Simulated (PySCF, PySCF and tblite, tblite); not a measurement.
# C₆H₁₃N: conformers and averaged spectra

Aim: find the conformers of C₆H₁₃N (`CN1CCCCC1`), weigh them, and average their properties.

Programs: PySCF 2.14.0 with density-fitted response routines of our own, and tblite 0.8.0. All values are computed, except where a source is named. Atoms count from 0 throughout.

### 1 The molecule as given

20 atoms, charge 0, multiplicity 1; geometry from: MMFF94s geometry.

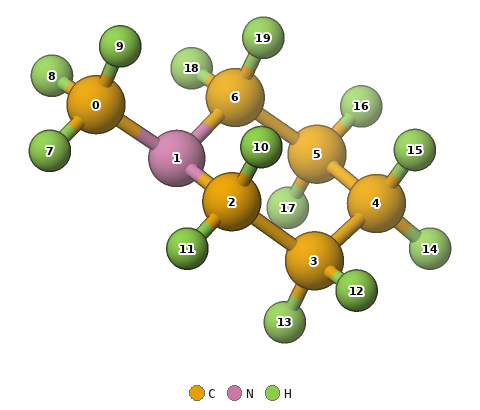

The starting geometry (carbon amber, nitrogen pink, hydrogen green), atoms numbered.

### 2 GFN2-xTB relaxation, conformer 1

Job settings and geometry (Å):

```
{"job": {"xc": "GFN2-xTB", "basis": "xTB", "kind": "relax"}, "charge": 0, "multiplicity": 1}
C      2.316200    -0.192700     0.672500
N      0.842200    -0.103900     0.658000
C      0.282300    -1.223500    -0.100100
C     -1.256400    -1.170500    -0.085500
C     -1.783800     0.160000    -0.570800
C     -1.122900     1.309700     0.169200
C      0.407200     1.192500     0.133600
H      2.644600    -1.131800     1.119100
H      2.740100     0.605900     1.290500
H      2.726600    -0.113700    -0.330200
H      0.620700    -1.197700    -1.145500
H      0.591900    -2.179000     0.328500
H     -1.664100    -1.986900    -0.684800
H     -1.606000    -1.350800     0.944600
H     -2.873100     0.218100    -0.450800
H     -1.579600     0.258800    -1.639200
H     -1.422300     2.269100    -0.266300
H     -1.463900     1.309100     1.213700
H      0.826300     2.003600     0.750300
H      0.768800     1.334600    -0.884800
```

Launch:

```
$ OMP_NUM_THREADS=1 python ens_run.py task.json out
```

This one command runs the whole study; its stages follow in the order run.

Log:

```text
step      E/eV     max force
  0    -609.78628    0.828
  1    -609.82270    0.341
  2    -609.83221    0.290
  3    -609.84804    0.276
  4    -609.85549    0.229
  5    -609.86062    0.144
  6    -609.86339    0.109
  7    -609.86529    0.093
  8    -609.86643    0.068
  9    -609.86738    0.069
 10    -609.86842    0.089
 11    -609.86966    0.093
 12    -609.87104    0.087
 13    -609.87246    0.101
 14    -609.87364    0.083
 15    -609.87447    0.067
 16    -609.87514    0.069
 17    -609.87587    0.066
 18    -609.87674    0.074
 19    -609.87750    0.073
 20    -609.87796    0.045
 21    -609.87818    0.034
 22    -609.87818    0.034
 23    -609.87826    0.027
 24    -609.87844    0.026
 25    -609.87848    0.024
 26    -609.87860    0.019
 27    -609.87864    0.015
 28    -609.87868    0.020
 29    -609.87872    0.018
 30    -609.87875    0.010
 31    -609.87877    0.009
 32    -609.87879    0.010
 33    -609.87881    0.014
 34    -609.87884    0.012
 35    -609.87888    0.014
 36    -609.87891    0.016
 37    -609.87896    0.018
 38    -609.87901    0.017
 39    -609.87905    0.016
 40    -609.87909    0.014
 41    -609.87912    0.015
 42    -609.87916    0.021
 43    -609.87920    0.016
 44    -609.87922    0.009
 45    -609.87924    0.008
 46    -609.87925    0.010
 47    -609.87927    0.010
 48    -609.87928    0.008
 49    -609.87929    0.006
 50    -609.87930    0.009
 51    -609.87930    0.011
 52    -609.87931    0.009
 53    -609.87932    0.006
 54    -609.87933    0.005
 55    -609.87933    0.004
 56    -609.87933    0.004
```

The energy fell by 0.093 eV, and the atoms moved 0.07 Å (root mean square).

**GFN2-xTB relaxation, conformer 2**

Job settings and geometry (Å):

```
{"job": {"xc": "GFN2-xTB", "basis": "xTB", "kind": "relax"}, "charge": 0, "multiplicity": 1}
C     -1.999100    -0.221700    -0.407400
N     -1.090100     0.022800     0.691500
C     -0.345300     1.280500     0.559000
C      0.740200     1.263400    -0.521900
C      1.698900     0.089400    -0.284900
C      0.931700    -1.221600    -0.148700
C     -0.164800    -1.104500     0.906600
H     -1.500500    -0.318000    -1.369800
H     -2.724300     0.598900    -0.483200
H     -2.596700    -1.129200    -0.223300
H     -1.056100     2.102300     0.346600
H      0.099100     1.525500     1.525100
H      0.287800     1.181100    -1.501100
H      1.303600     2.198000    -0.493600
H      2.285800     0.280900     0.617300
H      2.405300     0.024700    -1.113300
H      0.506200    -1.502200    -1.109700
H      1.631500    -2.025200     0.134600
H      0.301300    -0.986300     1.902700
H     -0.719700    -2.048200     0.970400
```

Log:

```text
step      E/eV     max force
  0    -609.78277    0.583
  1    -609.80740    0.321
  2    -609.81606    0.269
  3    -609.83701    0.294
  4    -609.84408    0.202
  5    -609.84683    0.091
  6    -609.84771    0.069
  7    -609.84849    0.065
  8    -609.84912    0.072
  9    -609.84977    0.061
 10    -609.85042    0.059
 11    -609.85108    0.058
 12    -609.85165    0.061
 13    -609.85217    0.054
 14    -609.85267    0.057
 15    -609.85312    0.053
 16    -609.85342    0.031
 17    -609.85342    0.031
 18    -609.85352    0.027
 19    -609.85367    0.022
 20    -609.85374    0.024
 21    -609.85386    0.022
 22    -609.85393    0.020
 23    -609.85401    0.018
 24    -609.85409    0.021
 25    -609.85420    0.024
 26    -609.85432    0.023
 27    -609.85444    0.027
 28    -609.85456    0.029
 29    -609.85471    0.034
 30    -609.85486    0.033
 31    -609.85496    0.026
 32    -609.85504    0.018
 33    -609.85509    0.017
 34    -609.85514    0.016
 35    -609.85518    0.015
 36    -609.85521    0.011
 37    -609.85523    0.010
 38    -609.85526    0.013
 39    -609.85529    0.011
 40    -609.85531    0.009
 41    -609.85532    0.009
 42    -609.85534    0.009
 43    -609.85536    0.010
 44    -609.85538    0.008
 45    -609.85540    0.009
 46    -609.85541    0.007
 47    -609.85542    0.006
 48    -609.85542    0.004
 49    -609.85543    0.005
 50    -609.85543    0.006
 51    -609.85544    0.006
 52    -609.85544    0.005
 53    -609.85544    0.004
```

The energy fell by 0.073 eV, and the atoms moved 0.05 Å (root mean square).

### 3 DFT optimisation, start 1: PBE0-D3(BJ)/def2-SVP

Job settings and geometry (Å):

```
{"job": {"kind": "geom", "xc": "PBE0", "basis": "def2-SVP", "d3": "d3bj", "grid": 1, "maxiter": 40}, "charge": 0, "multiplicity": 1}
C      2.277742    -0.191272     0.702897
N      0.837290    -0.103766     0.630547
C      0.270902    -1.195834    -0.139366
C     -1.251765    -1.165980    -0.056227
C     -1.776631     0.163949    -0.584796
C     -1.114328     1.296754     0.190846
C      0.403129     1.174611     0.098236
H      2.555607    -1.142585     1.155145
H      2.653538     0.615176     1.331540
H      2.761785    -0.119087    -0.285441
H      0.582787    -1.144268    -1.200709
H      0.645799    -2.135163     0.276198
H     -1.665029    -1.998632    -0.628408
H     -1.547652    -1.282473     0.987456
H     -2.862006     0.213805    -0.479966
H     -1.535159     0.256984    -1.646897
H     -1.427363     2.266428    -0.200483
H     -1.407123     1.236007     1.240082
H      0.874516     1.966178     0.687099
H      0.718812     1.299848    -0.955790
```

Log:

```text
step      E/eV     max force
  0     -7909.56365   0.7132
  1     -7909.60979   0.1758
  2     -7909.61200   0.0241
```

It took 36 s on 1 thread of Arm Neoverse V1, shared host; peak memory 0.67 GiB.

Gain 0.048 eV; displacement 0.03 Å root mean square.

### 4 DFT optimisation, start 2: PBE0-D3(BJ)/def2-SVP

Job settings and geometry (Å):

```
{"job": {"kind": "geom", "xc": "PBE0", "basis": "def2-SVP", "d3": "d3bj", "grid": 1, "maxiter": 40}, "charge": 0, "multiplicity": 1}
C     -2.019516    -0.218908    -0.400029
N     -1.069348     0.014667     0.664851
C     -0.342749     1.264348     0.544794
C      0.751319     1.247482    -0.530764
C      1.719481     0.098476    -0.258840
C      0.946697    -1.215013    -0.164423
C     -0.156134    -1.088667     0.894651
H     -1.571543    -0.332001    -1.397431
H     -2.718071     0.617102    -0.432195
H     -2.579768    -1.125750    -0.173000
H     -1.061263     2.062589     0.343483
H      0.120126     1.461657     1.517966
H      0.297224     1.120456    -1.515930
H      1.280604     2.201940    -0.526631
H      2.237029     0.280126     0.686919
H      2.472426     0.040524    -1.048457
H      0.501313    -1.450155    -1.133471
H      1.616257    -2.034143     0.103495
H      0.309068    -0.922349     1.872451
H     -0.738302    -2.011702     0.949528
```

Log:

```text
step      E/eV     max force
  0     -7909.43625   0.7050
  1     -7909.47993   0.1531
  2     -7909.48081   0.0086
```

It took 37 s on 1 thread of Arm Neoverse V1, shared host; peak memory 0.69 GiB.

The energy fell by 0.045 eV, and the atoms moved 0.02 Å (root mean square).

### 5 Shieldings, conformer 1: PBE0/pcSseg-1

Job settings and geometry (Å):

```
{"job": {"xc": "PBE0", "basis": "pcSseg-1", "kind": "nmr", "pop": true}, "charge": 0, "multiplicity": 1}
C      2.278369    -0.190659     0.696576
N      0.846852    -0.101890     0.605599
C      0.267097    -1.205582    -0.128309
C     -1.252283    -1.173438    -0.068115
C     -1.785270     0.162717    -0.568478
C     -1.113767     1.306342     0.180539
C      0.400439     1.182182     0.111014
H      2.571882    -1.148333     1.154541
H      2.669892     0.620053     1.331070
H      2.788754    -0.120205    -0.292768
H      0.592849    -1.194346    -1.198081
H      0.644459    -2.147939     0.301725
H     -1.664050    -2.008783    -0.656996
H     -1.565186    -1.326733     0.978632
H     -2.881058     0.213171    -0.462279
H     -1.569204     0.258926    -1.648610
H     -1.424793     2.281997    -0.226307
H     -1.419274     1.282596     1.240375
H      0.874359     1.973315     0.715080
H      0.734782     1.347290    -0.943246
```

Log:

```text
coarse grid: 15640 points
cycle   1  E = -290.7414306267  dE =  7.229e-01  |g| = 3.812e-01  |ddm| = 3.796e+00
cycle   2  E = -290.7287864412  dE =  1.264e-02  |g| = 4.573e-01  |ddm| = 8.895e-01
cycle   3  E = -290.7824543859  dE = -5.367e-02  |g| = 5.831e-02  |ddm| = 5.127e-01
cycle   4  E = -290.7830015181  dE = -5.471e-04  |g| = 2.560e-02  |ddm| = 6.314e-02
cycle   5  E = -290.7831289834  dE = -1.275e-04  |g| = 6.473e-03  |ddm| = 2.475e-02
cycle   6  E = -290.7831369677  dE = -7.984e-06  |g| = 1.583e-03  |ddm| = 6.868e-03
final grid: 148080 points
cycle   7  E = -290.8243601795  dE = -4.057e-05  |g| = 9.288e-03  |ddm| = 2.891e-02
cycle   8  E = -290.8243470428  dE =  1.314e-05  |g| = 1.185e-02  |ddm| = 1.942e-02
cycle   9  E = -290.8243827852  dE = -3.574e-05  |g| = 8.018e-04  |ddm| = 1.103e-02
cycle  10  E = -290.8243829095  dE = -1.242e-07  |g| = 2.500e-04  |ddm| = 8.244e-04
cycle  11  E = -290.8243829212  dE = -1.174e-08  |g| = 5.890e-05  |ddm| = 2.211e-04
cycle  12  E = -290.8243829218  dE = -6.262e-10  |g| = 2.488e-05  |ddm| = 8.533e-05
converged SCF energy = -290.8243829218

GIAO shielding tensors (ppm)
atom      isotropic    diamagn.    paramagn.     s11        s22        s33       span
  0 C      137.189     244.527    -107.338    111.366    114.479    185.722     74.356
  1 N      211.830     323.822    -111.992    196.864    217.215    221.411     24.548
  2 C      128.413     247.238    -118.825    107.214    120.940    157.086     49.872
  3 C      156.189     246.117     -89.927    150.905    157.363    160.300      9.395
  4 C      158.113     246.913     -88.800    152.494    157.081    164.763     12.269
  5 C      156.184     246.115     -89.930    150.888    157.366    160.300      9.413
  6 C      128.414     247.222    -118.808    107.231    120.912    157.100     49.869
  7 H       28.998      28.923       0.074     24.698     26.332     35.963     11.265
  8 H       28.998      28.919       0.078     24.699     26.334     35.961     11.262
  9 H       29.491      28.892       0.599     26.098     26.597     35.778      9.680
 10 H       29.714      31.359      -1.645     25.664     28.901     34.576      8.911
 11 H       28.810      31.133      -2.323     24.148     28.079     34.202     10.055
 12 H       29.920      29.293       0.627     25.225     27.529     37.008     11.783
 13 H       29.798      30.173      -0.375     25.985     27.662     35.747      9.762
 14 H       29.747      28.928       0.819     25.158     27.191     36.891     11.733
 15 H       30.348      30.382      -0.035     26.997     27.920     36.126      9.128
 16 H       29.920      29.275       0.644     25.224     27.529     37.007     11.783
 17 H       29.798      30.164      -0.366     25.986     27.662     35.745      9.760
 18 H       28.810      31.116      -2.306     24.148     28.080     34.202     10.055
 19 H       29.715      31.346      -1.632     25.665     28.902     34.576      8.911
```

Wall time 26 s (1 thread of Arm Neoverse V1, shared host); peak memory 0.94 GiB.

Key values: HOMO -6.04 eV, LUMO 1.49 eV; dipole 0.37 D.

### 6 Single-point energy, conformer 1: PBE0/def2-TZVP

Changed since step 5:

```diff
@@ -1,2 +1,2 @@
-{"job": {"xc": "PBE0", "basis": "pcSseg-1", "kind": "nmr", "pop": true}, "charge": 0, "multiplicity": 1}
+{"job": {"xc": "PBE0", "basis": "def2-TZVP", "kind": "sp"}, "charge": 0, "multiplicity": 1}
 C      2.278369    -0.190659     0.696576
```

Log:

```text
coarse grid: 15640 points
cycle   1  E = -290.9346722433  dE =  7.078e-01  |g| = 4.073e-01  |ddm| = 3.038e+00
cycle   2  E = -290.9147154022  dE =  1.996e-02  |g| = 5.065e-01  |ddm| = 1.064e+00
cycle   3  E = -290.9798921869  dE = -6.518e-02  |g| = 6.818e-02  |ddm| = 6.637e-01
cycle   4  E = -290.9806315571  dE = -7.394e-04  |g| = 3.320e-02  |ddm| = 7.769e-02
cycle   5  E = -290.9808460285  dE = -2.145e-04  |g| = 7.559e-03  |ddm| = 3.302e-02
cycle   6  E = -290.9808569676  dE = -1.094e-05  |g| = 1.908e-03  |ddm| = 7.466e-03
cycle   7  E = -290.9808577632  dE = -7.957e-07  |g| = 5.056e-04  |ddm| = 1.902e-03
final grid: 148080 points
cycle   8  E = -290.9632328582  dE = -9.822e-05  |g| = 9.085e-03  |ddm| = 9.632e-02
cycle   9  E = -290.9632201891  dE =  1.267e-05  |g| = 1.148e-02  |ddm| = 2.126e-02
cycle  10  E = -290.9632534368  dE = -3.325e-05  |g| = 1.247e-03  |ddm| = 1.236e-02
cycle  11  E = -290.9632537378  dE = -3.010e-07  |g| = 3.798e-04  |ddm| = 1.351e-03
cycle  12  E = -290.9632537646  dE = -2.681e-08  |g| = 8.394e-05  |ddm| = 3.197e-04
cycle  13  E = -290.9632537660  dE = -1.345e-09  |g| = 3.109e-05  |ddm| = 1.151e-04
cycle  14  E = -290.9632537662  dE = -2.212e-10  |g| = 3.939e-06  |ddm| = 2.677e-05
converged SCF energy = -290.9632537662
```

Run time: 27 s. Hardware: 1 thread of Arm Neoverse V1, shared host; peak memory 1 GiB.

This run: HOMO -6.06 eV, LUMO 1.20 eV; dipole 0.34 D.

### 7 Shieldings, conformer 2: PBE0/pcSseg-1

Job settings and geometry (Å):

```
{"job": {"xc": "PBE0", "basis": "pcSseg-1", "kind": "nmr", "pop": false}, "charge": 0, "multiplicity": 1}
C     -2.027419    -0.219223    -0.394508
N     -1.063115     0.013148     0.650210
C     -0.345222     1.268222     0.540467
C      0.759017     1.257641    -0.519481
C      1.718367     0.096613    -0.270907
C      0.954844    -1.219744    -0.151150
C     -0.158215    -1.093856     0.892163
H     -1.606457    -0.339063    -1.417271
H     -2.740935     0.619368    -0.432875
H     -2.602930    -1.131754    -0.170988
H     -1.069529     2.075953     0.345681
H      0.111358     1.485168     1.524718
H      0.309896     1.158346    -1.523550
H      1.296678     2.220260    -0.513254
H      2.267195     0.280083     0.671679
H      2.479434     0.038702    -1.066060
H      0.518529    -1.485169    -1.130383
H      1.634097    -2.044890     0.120127
H      0.303946    -0.944149     1.886282
H     -0.744689    -2.024978     0.956067
```

Log:

```text
coarse grid: 15640 points
cycle   1  E = -290.7347341414  dE =  6.988e-01  |g| = 3.825e-01  |ddm| = 3.785e+00
cycle   2  E = -290.7263813667  dE =  8.353e-03  |g| = 4.395e-01  |ddm| = 8.804e-01
cycle   3  E = -290.7760130754  dE = -4.963e-02  |g| = 5.814e-02  |ddm| = 4.866e-01
cycle   4  E = -290.7766170903  dE = -6.040e-04  |g| = 1.804e-02  |ddm| = 6.070e-02
cycle   5  E = -290.7766708838  dE = -5.379e-05  |g| = 8.565e-03  |ddm| = 2.223e-02
cycle   6  E = -290.7766856650  dE = -1.478e-05  |g| = 1.096e-03  |ddm| = 8.193e-03
cycle   7  E = -290.7766859266  dE = -2.616e-07  |g| = 3.472e-04  |ddm| = 1.286e-03
final grid: 148080 points
cycle   8  E = -290.8188188710  dE = -4.589e-05  |g| = 9.096e-03  |ddm| = 3.283e-02
cycle   9  E = -290.8188074489  dE =  1.142e-05  |g| = 1.141e-02  |ddm| = 1.962e-02
cycle  10  E = -290.8188405603  dE = -3.311e-05  |g| = 7.773e-04  |ddm| = 1.101e-02
cycle  11  E = -290.8188406722  dE = -1.119e-07  |g| = 2.625e-04  |ddm| = 8.281e-04
cycle  12  E = -290.8188406852  dE = -1.299e-08  |g| = 6.302e-05  |ddm| = 2.413e-04
cycle  13  E = -290.8188406859  dE = -7.418e-10  |g| = 2.043e-05  |ddm| = 8.879e-05
converged SCF energy = -290.8188406859

GIAO shielding tensors (ppm)
atom      isotropic    diamagn.    paramagn.     s11        s22        s33       span
  0 C      144.024     245.979    -101.956    114.423    132.951    184.696     70.273
  1 N      231.303     323.133     -91.830    191.095    246.257    256.556     65.462
  2 C      129.844     244.973    -115.129    115.603    118.914    155.014     39.412
  3 C      164.165     248.292     -84.127    153.335    161.350    177.811     24.476
  4 C      156.051     246.326     -90.275    151.554    156.929    159.670      8.116
  5 C      164.180     248.284     -84.104    153.341    161.354    177.843     24.502
  6 C      129.840     244.982    -115.141    115.616    118.896    155.009     39.393
  7 H       28.372      30.437      -2.065     23.980     27.270     33.866      9.886
  8 H       29.075      29.190      -0.114     25.038     26.393     35.795     10.756
  9 H       29.074      29.188      -0.114     25.035     26.391     35.797     10.761
 10 H       28.650      30.454      -1.804     24.054     27.721     34.174     10.120
 11 H       28.458      30.375      -1.917     23.675     27.629     34.070     10.395
 12 H       29.573      30.982      -1.409     26.098     28.472     34.148      8.050
 13 H       30.524      29.859       0.665     25.845     27.906     37.820     11.975
 14 H       29.963      30.306      -0.343     26.263     28.112     35.514      9.252
 15 H       29.600      29.281       0.319     24.910     27.329     36.561     11.650
 16 H       29.570      30.983      -1.413     26.091     28.475     34.144      8.053
 17 H       30.523      29.859       0.664     25.840     27.907     37.821     11.981
 18 H       28.459      30.377      -1.918     23.682     27.625     34.070     10.388
 19 H       28.650      30.459      -1.808     24.061     27.717     34.173     10.112
```

Wall time 24 s (1 thread of Arm Neoverse V1, shared host); peak memory 1.2 GiB.

In short: HOMO -5.73 eV, LUMO 1.35 eV; dipole 0.76 D.

### 8 Single-point energy, conformer 2: PBE0/def2-TZVP

Changed since step 7:

```diff
@@ -1,2 +1,2 @@
-{"job": {"xc": "PBE0", "basis": "pcSseg-1", "kind": "nmr", "pop": false}, "charge": 0, "multiplicity": 1}
+{"job": {"xc": "PBE0", "basis": "def2-TZVP", "kind": "sp"}, "charge": 0, "multiplicity": 1}
 C     -2.027419    -0.219223    -0.394508
```

Log:

```text
coarse grid: 15640 points
cycle   1  E = -290.9276408021  dE =  6.838e-01  |g| = 4.084e-01  |ddm| = 3.066e+00
cycle   2  E = -290.9123566349  dE =  1.528e-02  |g| = 4.893e-01  |ddm| = 1.078e+00
cycle   3  E = -290.9731587815  dE = -6.080e-02  |g| = 6.741e-02  |ddm| = 6.578e-01
cycle   4  E = -290.9739801230  dE = -8.213e-04  |g| = 2.503e-02  |ddm| = 7.662e-02
cycle   5  E = -290.9740913707  dE = -1.112e-04  |g| = 9.976e-03  |ddm| = 2.962e-02
cycle   6  E = -290.9741114045  dE = -2.003e-05  |g| = 1.362e-03  |ddm| = 9.575e-03
cycle   7  E = -290.9741117948  dE = -3.904e-07  |g| = 5.112e-04  |ddm| = 1.649e-03
final grid: 148080 points
cycle   8  E = -290.9572787802  dE = -1.104e-04  |g| = 9.323e-03  |ddm| = 1.196e-01
cycle   9  E = -290.9572662985  dE =  1.248e-05  |g| = 1.165e-02  |ddm| = 2.364e-02
cycle  10  E = -290.9573004238  dE = -3.413e-05  |g| = 1.083e-03  |ddm| = 1.253e-02
cycle  11  E = -290.9573006523  dE = -2.285e-07  |g| = 3.795e-04  |ddm| = 1.437e-03
cycle  12  E = -290.9573006782  dE = -2.588e-08  |g| = 1.129e-04  |ddm| = 3.861e-04
cycle  13  E = -290.9573006807  dE = -2.513e-09  |g| = 2.614e-05  |ddm| = 1.417e-04
cycle  14  E = -290.9573006809  dE = -1.585e-10  |g| = 5.811e-06  |ddm| = 3.047e-05
converged SCF energy = -290.9573006809
```

Run time: 27 s. Hardware: 1 thread of Arm Neoverse V1, shared host; peak memory 1.1 GiB.

In short: HOMO -5.74 eV, LUMO 1.10 eV; dipole 0.72 D.

[end of part 1 of 4]
